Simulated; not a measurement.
```
atom   x (Å)   y (Å)    z (Å)
   C  0.0000  0.0000  -0.1547
   K  0.0000  0.0000  -3.0062
  Li  0.0000  0.0000   2.9357
   N  0.0000  0.0000   1.0159
   H  0.0000  0.0000   4.6218
   H  0.0000  0.0000  -5.4126
```

Geometry: PBE0-D3(BJ)/def2-SVPD.

Theory: isolated molecule in a Gaussian basis; Kohn-Sham density functional theory, functional PBE0.

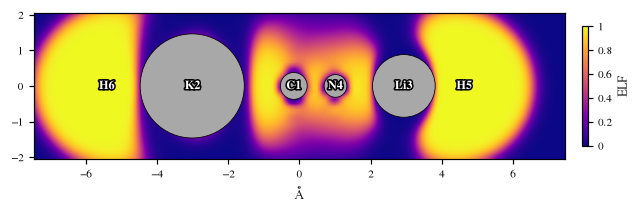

CH2KLiN (charge −1). Electron localisation function on a plane that holds the molecular axis. Grey discs cover the atomic cores.

Question: Read the bonding off the picture.

Answer: The section cuts through C, K, Li, N and H sites. C–N (1.17 Å): the ELF peaks at about 0.90 between the atoms: a short, multiple covalent bond. Li–N (1.92 Å): the ELF peaks at about 0.95 in the valence shell of N, 0.6 Å from its nucleus, and falls to about 0.05 next to Li (a largely ionic contact). C–K (2.85 Å): the ELF is about 0.10 at the midpoint. Li–H (1.69 Å): the ELF climbs to about 1 towards the hydrogen. K–H (2.41 Å): the ELF climbs to about 1 towards the hydrogen.

The run behind this (6 atoms in its input) took 5.4 s of wall time on one thread of Arm Neoverse V1. Command: `dft run input.yaml --threads 1 --pin off --max-ram 2610MiB --events-out events.jsonl --progress --plain --runs-dir runs`. The host was shared with other jobs. The program was a development build.
